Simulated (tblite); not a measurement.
**CH12BN3Si2: saddle-point search**

CH12BN3Si2, SMILES CNB(N)[SiH2]N[SiH3], computed with GFN2-xTB saddle search (eigenvector following) and harmonic vibrations, gas phase (tblite 0.8.0).

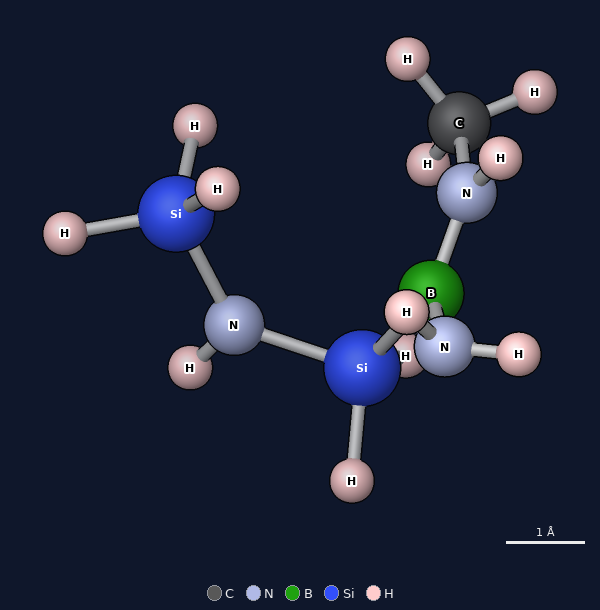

The input geometry (ball-and-stick view, seen at a tilt).

Results in brief

| quantity | value |
| --- | --- |
| outcome | converged |
| total energy | −592.6539 eV |
| point group | C1 |
| hardware | 1 CPU thread, shared host |
| wall time | 9.2 s |
| peak memory | 0.2 GiB |

Input file
```
{"job": {"xc": "GFN2-xTB", "basis": "xTB", "kind": "saddle"}, "charge": 0, "multiplicity": 1}
C     -1.457701     1.079958     1.206777
N     -1.682211     0.002958     0.268181
B     -0.814874    -1.012178    -0.116635
N     -1.274961    -1.964634    -1.154151
Si     0.987729    -1.245389     0.621360
N      2.060294    -0.075308    -0.131113
Si     1.737329     1.406409    -0.942644
H     -1.425637     2.042838     0.688811
H     -2.255204     1.116334     1.954506
H     -0.506038     0.927596     1.709173
H     -2.595122     0.077194    -0.166705
H     -2.103120    -2.488267    -0.905417
H     -1.462343    -1.523300    -2.046457
H      1.661400    -2.537042     0.384871
H      1.150355    -1.044838     2.091116
H      3.034280    -0.224800     0.080965
H      0.547454     1.220266    -1.777494
H      1.484513     2.519087    -0.009251
H      2.913855     1.723115    -1.755892
```

The first line tells a small driver script what to run in tblite; the rest is the geometry in Å.

Run as:
```bash
OMP_NUM_THREADS=1 python <driver script> task.json out
```

Output
```
step      E/eV     max force
  0    -592.65114   0.0573
  1    -592.65280   0.0604
  2    -592.65331   0.0571
  3    -592.65352   0.0348
  4    -592.65349   0.0636
  5    -592.65343   0.1232
  6    -592.65379   0.0075
  7    -592.65374   0.0249
  8    -592.65383   0.0052
  9    -592.65385   0.0077
 10    -592.65385   0.0010
lowest wavenumbers (cm-1): -453.5 28.3 31.0 76.9 81.2 143.5
```

Trajectory as extended XYZ (Å, eV, eV/Å), 11 frames, from step=0 to step=10
```
19
Properties=species:S:1:pos:R:3:forces:R:3 step=0 energy=-592.65114
C    -1.4577    1.0800    1.2068    0.0010  -0.0080  -0.0140
N    -1.6822    0.0030    0.2682    0.0050   0.0160   0.0160
B    -0.8149   -1.0122   -0.1166    0.0080  -0.0050   0.0000
N    -1.2750   -1.9646   -1.1542    0.0090   0.0300  -0.0480
Si    0.9877   -1.2454    0.6214   -0.0090   0.0010  -0.0050
N     2.0603   -0.0753   -0.1311    0.0180   0.0000   0.0030
Si    1.7373    1.4064   -0.9426   -0.0010   0.0020   0.0000
H    -1.4256    2.0428    0.6888   -0.0050   0.0120   0.0030
H    -2.2552    1.1163    1.9545    0.0030  -0.0170  -0.0020
H    -0.5060    0.9276    1.7092    0.0040  -0.0050   0.0040
H    -2.5951    0.0772   -0.1667    0.0010   0.0020  -0.0130
H    -2.1031   -2.4883   -0.9054   -0.0280  -0.0060   0.0120
H    -1.4623   -1.5233   -2.0465    0.0030  -0.0270   0.0390
H     1.6614   -2.5370    0.3849    0.0040   0.0040   0.0020
H     1.1504   -1.0448    2.0911    0.0020  -0.0010   0.0000
H     3.0343   -0.2248    0.0810   -0.0130  -0.0030   0.0070
H     0.5475    1.2203   -1.7775    0.0020   0.0010   0.0000
H     1.4845    2.5191   -0.0093   -0.0010   0.0010  -0.0050
H     2.9139    1.7231   -1.7559   -0.0030   0.0010   0.0000
19
Properties=species:S:1:pos:R:3:forces:R:3 step=1 energy=-592.65280
C    -1.4429    1.0783    1.2100   -0.0010   0.0060   0.0030
N    -1.6718    0.0126    0.2602    0.0000   0.0090   0.0090
B    -0.8145   -1.0107   -0.1256    0.0020  -0.0020  -0.0010
N    -1.2900   -1.9634   -1.1564    0.0000   0.0120  -0.0170
Si    0.9860   -1.2539    0.6139    0.0160   0.0110  -0.0040
N     2.0571   -0.0505   -0.0890    0.0300   0.0050   0.0080
Si    1.7351    1.4019   -0.9548   -0.0010  -0.0140   0.0150
H    -1.4453    2.0511    0.7085   -0.0010  -0.0150   0.0140
H    -2.2207    1.0843    1.9806    0.0210  -0.0070  -0.0200
H    -0.4747    0.9357    1.6842   -0.0150   0.0040  -0.0050
H    -2.5851    0.0942   -0.1729    0.0020   0.0000  -0.0050
H    -2.1200   -2.4787   -0.8939   -0.0070   0.0000   0.0040
H    -1.4862   -1.5256   -2.0479    0.0020  -0.0120   0.0170
H     1.6693   -2.5353    0.3475   -0.0010   0.0080   0.0020
H     1.1378   -1.0929    2.0901    0.0010  -0.0010  -0.0100
H     3.0256   -0.1736    0.1664   -0.0590   0.0070  -0.0110
H     0.5695    1.1748   -1.8145    0.0150   0.0020   0.0120
H     1.4438    2.5376   -0.0591    0.0030  -0.0150  -0.0150
H     2.9271    1.7141   -1.7475   -0.0060   0.0010   0.0030
19
Properties=species:S:1:pos:R:3:forces:R:3 step=2 energy=-592.65331
C    -1.4283    1.0782    1.2090   -0.0010   0.0000   0.0010
N    -1.6635    0.0188    0.2541    0.0000  -0.0010   0.0000
B    -0.8151   -1.0120   -0.1311   -0.0040   0.0010  -0.0020
N    -1.3035   -1.9668   -1.1543   -0.0060   0.0000   0.0040
Si    0.9852   -1.2613    0.6067    0.0320   0.0140  -0.0040
N     2.0504   -0.0293   -0.0568    0.0120   0.0000   0.0070
Si    1.7313    1.4012   -0.9599   -0.0020  -0.0180   0.0160
H    -1.4412    2.0547    0.7164    0.0000  -0.0020   0.0030
H    -2.1970    1.0736    1.9879    0.0040  -0.0010  -0.0040
H    -0.4550    0.9362    1.6717   -0.0030   0.0010  -0.0020
H    -2.5769    0.1068   -0.1779    0.0020   0.0000   0.0010
H    -2.1350   -2.4744   -0.8799    0.0080   0.0050  -0.0030
H    -1.5063   -1.5335   -2.0460    0.0010  -0.0010   0.0030
H     1.6780   -2.5323    0.3126   -0.0050   0.0120   0.0030
H     1.1315   -1.1339    2.0868    0.0000  -0.0010  -0.0160
H     3.0134   -0.1344    0.2257   -0.0550   0.0080  -0.0130
H     0.5868    1.1447   -1.8397    0.0200   0.0030   0.0170
H     1.4093    2.5501   -0.0913    0.0050  -0.0210  -0.0160
H     2.9358    1.7136   -1.7339   -0.0070   0.0000   0.0040
19
Properties=species:S:1:pos:R:3:forces:R:3 step=3 energy=-592.65352
C    -1.4259    1.0790    1.2074    0.0030   0.0140   0.0170
N    -1.6631    0.0202    0.2526   -0.0020   0.0010   0.0020
B    -0.8164   -1.0119   -0.1328    0.0010  -0.0010   0.0000
N    -1.3079   -1.9680   -1.1532    0.0000   0.0010  -0.0010
Si    0.9843   -1.2625    0.6034    0.0050   0.0010  -0.0030
N     2.0471   -0.0234   -0.0471    0.0060  -0.0020   0.0030
Si    1.7344    1.4007   -0.9604    0.0030  -0.0030   0.0000
H    -1.4590    2.0574    0.7178    0.0020  -0.0250   0.0170
H    -2.1825    1.0620    1.9992    0.0250   0.0030  -0.0240
H    -0.4427    0.9470    1.6539   -0.0300   0.0070  -0.0100
H    -2.5781    0.1073   -0.1759   -0.0010  -0.0010   0.0000
H    -2.1387   -2.4746   -0.8759    0.0000   0.0000   0.0000
H    -1.5127   -1.5363   -2.0451    0.0000   0.0000   0.0010
H     1.6787   -2.5299    0.3008   -0.0010   0.0020   0.0000
H     1.1298   -1.1453    2.0835    0.0000   0.0000  -0.0020
H     3.0066   -0.1237    0.2450   -0.0120   0.0030  -0.0010
H     0.5968    1.1382   -1.8449    0.0000  -0.0010   0.0000
H     1.4063    2.5524   -0.1005    0.0000   0.0000  -0.0010
H     2.9431    1.7113   -1.7280   -0.0020   0.0000   0.0010
19
Properties=species:S:1:pos:R:3:forces:R:3 step=4 energy=-592.65349
C    -1.4211    1.0776    1.2102   -0.0020  -0.0230  -0.0240
N    -1.6627    0.0196    0.2553    0.0020  -0.0020  -0.0030
B    -0.8175   -1.0121   -0.1344    0.0000   0.0000   0.0010
N    -1.3131   -1.9673   -1.1537    0.0010   0.0000  -0.0010
Si    0.9845   -1.2653    0.5977    0.0190   0.0080  -0.0010
N     2.0439   -0.0103   -0.0293    0.0330   0.0040   0.0110
Si    1.7349    1.3998   -0.9670    0.0010  -0.0170   0.0180
H    -1.4442    2.0541    0.7216   -0.0020   0.0420  -0.0270
H    -2.1791    1.0674    1.9968   -0.0400  -0.0040   0.0390
H    -0.4431    0.9399    1.6608    0.0430  -0.0130   0.0150
H    -2.5788    0.1079   -0.1705    0.0010   0.0010   0.0000
H    -2.1434   -2.4730   -0.8735   -0.0020  -0.0010   0.0000
H    -1.5211   -1.5348   -2.0445    0.0010   0.0010   0.0000
H     1.6823   -2.5271    0.2775   -0.0030   0.0070   0.0020
H     1.1290   -1.1680    2.0796    0.0000  -0.0010  -0.0080
H     2.9992   -0.0967    0.2845   -0.0600   0.0070  -0.0200
H     0.6060    1.1203   -1.8580    0.0060   0.0010   0.0060
H     1.3955    2.5623   -0.1247    0.0020  -0.0110  -0.0080
H     2.9487    1.7057   -1.7284    0.0000   0.0000   0.0000
19
Properties=species:S:1:pos:R:3:forces:R:3 step=5 energy=-592.65343
C    -1.4165    1.0756    1.2201   -0.0020   0.0170   0.0180
N    -1.6592    0.0249    0.2573   -0.0040   0.0080   0.0070
B    -0.8169   -1.0082   -0.1344    0.0040   0.0030   0.0040
N    -1.3125   -1.9573   -1.1591    0.0070   0.0000  -0.0010
Si    0.9837   -1.2679    0.5995    0.0020   0.0030  -0.0030
N     2.0346    0.0074    0.0017   -0.0940   0.0460  -0.0650
Si    1.7321    1.3895   -0.9807   -0.0080  -0.0270   0.0270
H    -1.4586    2.0590    0.7407    0.0030  -0.0380   0.0210
H    -2.1646    1.0478    2.0203    0.0310   0.0030  -0.0350
H    -0.4281    0.9422    1.6547   -0.0300   0.0110  -0.0080
H    -2.5748    0.1179   -0.1687    0.0010  -0.0010   0.0010
H    -2.1447   -2.4619   -0.8833   -0.0090  -0.0060   0.0030
H    -1.5176   -1.5197   -2.0480   -0.0010   0.0030  -0.0070
H     1.6856   -2.5218    0.2579   -0.0010   0.0010   0.0010
H     1.1276   -1.1950    2.0818    0.0010   0.0010  -0.0010
H     2.9835   -0.0687    0.3266    0.0740   0.0020   0.0280
H     0.6233    1.0789   -1.8887    0.0250   0.0060   0.0230
H     1.3651    2.5686   -0.1715    0.0090  -0.0320  -0.0190
H     2.9580    1.6886   -1.7264   -0.0090   0.0000   0.0060
19
Properties=species:S:1:pos:R:3:forces:R:3 step=6 energy=-592.65379
C    -1.4206    1.0749    1.2205   -0.0010   0.0000   0.0000
N    -1.6609    0.0233    0.2582    0.0000   0.0010   0.0010
B    -0.8166   -1.0080   -0.1341    0.0000   0.0000   0.0000
N    -1.3104   -1.9569   -1.1602    0.0000   0.0010   0.0000
Si    0.9840   -1.2657    0.6002    0.0020   0.0010  -0.0010
N     2.0388   -0.0016   -0.0140    0.0020   0.0060  -0.0030
Si    1.7340    1.3897   -0.9795    0.0000  -0.0050   0.0050
H    -1.4589    2.0566    0.7399    0.0010  -0.0030   0.0010
H    -2.1718    1.0498    2.0159    0.0010   0.0010  -0.0020
H    -0.4354    0.9419    1.6600   -0.0010   0.0000   0.0000
H    -2.5763    0.1147   -0.1684    0.0000   0.0000   0.0000
H    -2.1421   -2.4634   -0.8854    0.0000   0.0000   0.0000
H    -1.5153   -1.5187   -2.0490    0.0000   0.0000   0.0010
H     1.6832   -2.5243    0.2717    0.0000   0.0010   0.0000
H     1.1285   -1.1779    2.0819    0.0000   0.0000  -0.0010
H     2.9896   -0.0777    0.3119   -0.0070   0.0020  -0.0020
H     0.6184    1.0893   -1.8799    0.0040   0.0010   0.0030
H     1.3766    2.5619   -0.1592    0.0010  -0.0050  -0.0030
H     2.9552    1.6921   -1.7306   -0.0010   0.0000   0.0010
19
Properties=species:S:1:pos:R:3:forces:R:3 step=7 energy=-592.65374
C    -1.4165    1.0705    1.2336    0.0030  -0.0020  -0.0030
N    -1.6580    0.0249    0.2650    0.0010   0.0000  -0.0010
B    -0.8151   -1.0059   -0.1320   -0.0010  -0.0010  -0.0010
N    -1.3083   -1.9468   -1.1658   -0.0010   0.0010   0.0000
Si    0.9853   -1.2677    0.6008    0.0070   0.0030  -0.0010
N     2.0317    0.0114    0.0030    0.0080   0.0130  -0.0050
Si    1.7273    1.3804   -0.9948   -0.0030  -0.0120   0.0140
H    -1.4227    2.0532    0.7537   -0.0020   0.0020  -0.0010
H    -2.1855    1.0605    2.0115   -0.0030   0.0000   0.0050
H    -0.4444    0.9164    1.6950    0.0000  -0.0010  -0.0030
H    -2.5708    0.1234   -0.1656    0.0020   0.0010   0.0010
H    -2.1421   -2.4531   -0.8968    0.0010   0.0010   0.0000
H    -1.5097   -1.5020   -2.0522    0.0000  -0.0010   0.0020
H     1.6881   -2.5206    0.2573   -0.0010   0.0020   0.0010
H     1.1330   -1.1948    2.0829    0.0000   0.0000  -0.0020
H     2.9781   -0.0483    0.3458   -0.0230   0.0030  -0.0090
H     0.6280    1.0521   -1.9064    0.0110   0.0030   0.0110
H     1.3458    2.5637   -0.2006    0.0040  -0.0140  -0.0090
H     2.9557    1.6829   -1.7343   -0.0030   0.0000   0.0020
19
Properties=species:S:1:pos:R:3:forces:R:3 step=8 energy=-592.65383
C    -1.4179    1.0741    1.2224    0.0000   0.0000   0.0000
N    -1.6599    0.0235    0.2595    0.0000   0.0000   0.0000
B    -0.8167   -1.0082   -0.1342    0.0000   0.0000   0.0000
N    -1.3118   -1.9557   -1.1609    0.0000   0.0000   0.0000
Si    0.9842   -1.2672    0.5987    0.0020   0.0010   0.0000
N     2.0355    0.0049   -0.0053    0.0020   0.0020   0.0000
Si    1.7328    1.3880   -0.9828    0.0000  -0.0020   0.0020
H    -1.4499    2.0559    0.7417    0.0000  -0.0010   0.0010
H    -2.1720    1.0526    2.0152    0.0010   0.0000  -0.0010
H    -0.4349    0.9366    1.6654   -0.0010   0.0000   0.0000
H    -2.5752    0.1167   -0.1671    0.0000   0.0000   0.0000
H    -2.1439   -2.4616   -0.8862    0.0000   0.0000   0.0000
H    -1.5168   -1.5165   -2.0491    0.0000   0.0000   0.0000
H     1.6856   -2.5224    0.2617    0.0000   0.0010   0.0000
H     1.1293   -1.1883    2.0807    0.0000   0.0000  -0.0010
H     2.9838   -0.0645    0.3290   -0.0050   0.0010  -0.0010
H     0.6217    1.0789   -1.8855    0.0020   0.0000   0.0010
H     1.3699    2.5649   -0.1719    0.0000  -0.0020  -0.0010
H     2.9561    1.6884   -1.7313    0.0000   0.0000   0.0000
19
Properties=species:S:1:pos:R:3:forces:R:3 step=9 energy=-592.65385
C    -1.4155    1.0729    1.2267    0.0000   0.0000   0.0000
N    -1.6588    0.0246    0.2615    0.0000   0.0000   0.0000
B    -0.8168   -1.0072   -0.1342    0.0000   0.0000   0.0000
N    -1.3129   -1.9523   -1.1627    0.0000   0.0000   0.0000
Si    0.9843   -1.2684    0.5975    0.0030   0.0010   0.0000
N     2.0317    0.0125    0.0056    0.0020   0.0020   0.0000
Si    1.7320    1.3842   -0.9889    0.0000  -0.0030   0.0030
H    -1.4458    2.0556    0.7480    0.0000   0.0000   0.0000
H    -2.1698    1.0508    2.0191    0.0000   0.0000   0.0000
H    -0.4329    0.9329    1.6697    0.0000   0.0000   0.0000
H    -2.5740    0.1198   -0.1648    0.0000   0.0000   0.0000
H    -2.1455   -2.4578   -0.8888    0.0000   0.0000   0.0000
H    -1.5178   -1.5111   -2.0500    0.0000   0.0000   0.0000
H     1.6877   -2.5201    0.2510    0.0000   0.0010   0.0000
H     1.1299   -1.1998    2.0798    0.0000   0.0000  -0.0010
H     2.9769   -0.0486    0.3504   -0.0070   0.0010  -0.0030
H     0.6300    1.0617   -1.8982    0.0020   0.0000   0.0020
H     1.3572    2.5668   -0.1918    0.0010  -0.0030  -0.0020
H     2.9601    1.6835   -1.7300   -0.0010   0.0000   0.0000
19
Properties=species:S:1:pos:R:3:forces:R:3 step=10 energy=-592.65385
C    -1.4152    1.0726    1.2274    0.0000   0.0000   0.0000
N    -1.6587    0.0248    0.2619    0.0000   0.0000   0.0000
B    -0.8168   -1.0070   -0.1342    0.0000   0.0000   0.0000
N    -1.3132   -1.9518   -1.1629    0.0000   0.0000   0.0000
Si    0.9843   -1.2685    0.5972    0.0000   0.0000   0.0000
N     2.0309    0.0138    0.0073    0.0000   0.0000   0.0000
Si    1.7320    1.3836   -0.9898    0.0000   0.0000   0.0000
H    -1.4454    2.0556    0.7491    0.0000   0.0000   0.0000
H    -2.1694    1.0504    2.0199    0.0000   0.0000   0.0000
H    -0.4325    0.9324    1.6702    0.0000   0.0000   0.0000
H    -2.5739    0.1202   -0.1644    0.0000   0.0000   0.0000
H    -2.1458   -2.4572   -0.8891    0.0000   0.0000   0.0000
H    -1.5180   -1.5103   -2.0501    0.0000   0.0000   0.0000
H     1.6880   -2.5195    0.2492    0.0000   0.0000   0.0000
H     1.1301   -1.2016    2.0795    0.0000   0.0000   0.0000
H     2.9755   -0.0461    0.3536   -0.0010   0.0000   0.0000
H     0.6319    1.0589   -1.9002    0.0000   0.0000   0.0000
H     1.3552    2.5668   -0.1951    0.0000   0.0000   0.0000
H     2.9611    1.6828   -1.7294    0.0000   0.0000   0.0000
```

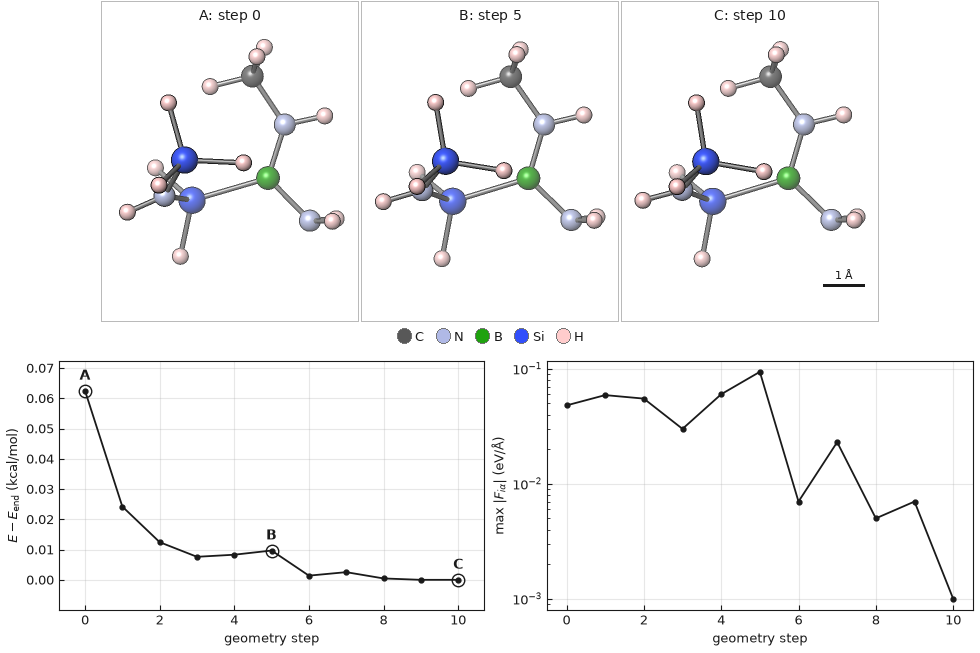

Frames of the saddle-point search (ball-and-stick view, seen at a tilt) above the curves, on which the letters mark them (steps are counted from 0).

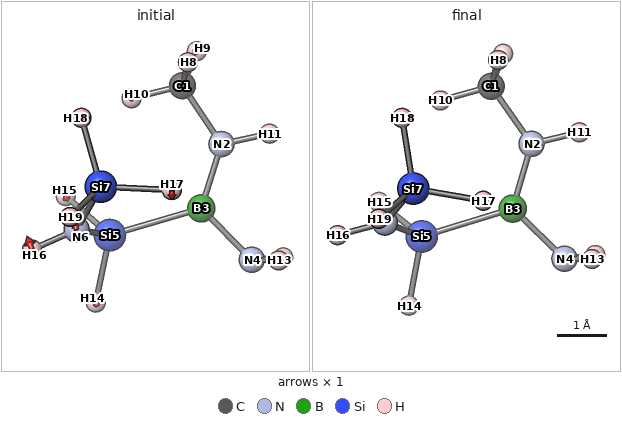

Before (left) and after (right) the saddle-point search, at one scale (ball-and-stick view, seen at a tilt). The red arrows give the displacements, at true length. The energy falls by 0.06 kcal/mol in 10 geometry steps. Largest force component: 0.048 eV/Å at the start, 0.001 eV/Å at the end. The largest move after the best rigid fit is that of H16, 0.33 Å. By element the largest moves are H 0.33 Å, N 0.17 Å, Si 0.05 Å, C 0.05 Å, B 0.02 Å. (Atoms are counted from 1 in the order of the input.)

Hardware: one thread of Arm Neoverse N1. The machine was shared with other jobs.
